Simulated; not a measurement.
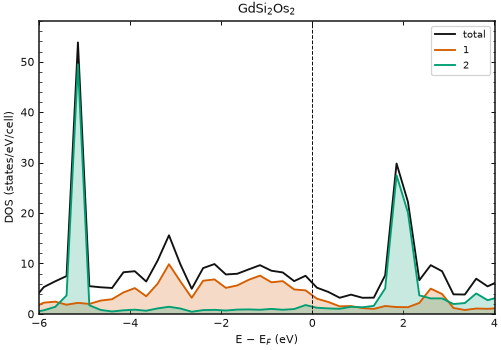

Density of states. Energies are counted from the Fermi level. The partial curves are projected on Löwdin-orthogonalised atomic shells.

Calculation on GdSi₂Os₂, space group I4/mmm, 10 atoms in the cell.

DFT with r2SCAN, PAW plane waves, spin-polarised, 5×5×5 k mesh, 500 eV cutoff, Fermi-Dirac smearing of 0.1 eV.

The numbered curves are projections. Which is which? The candidates: Gd, Os.

1 is Os; 2 is Gd.

What is the density of states at the Fermi level?

It is a metal. The density of states at the Fermi level is about 6.4 per eV and cell (mean within 0.25 eV), or 0.64 per atom.

The structure was built from a prototype or by substitution, so it need not be a known phase. The atoms aren't at rest in this cell (largest force 1.1 eV/Å), so the relaxed material can differ. The cell is at −9 GPa in this functional. Spin-orbit coupling is left out, which matters for Os and Gd.

Run time: the run behind this (10 atoms in its input) took 4.1 min on 2 threads (processor not recorded). The program was a development build.
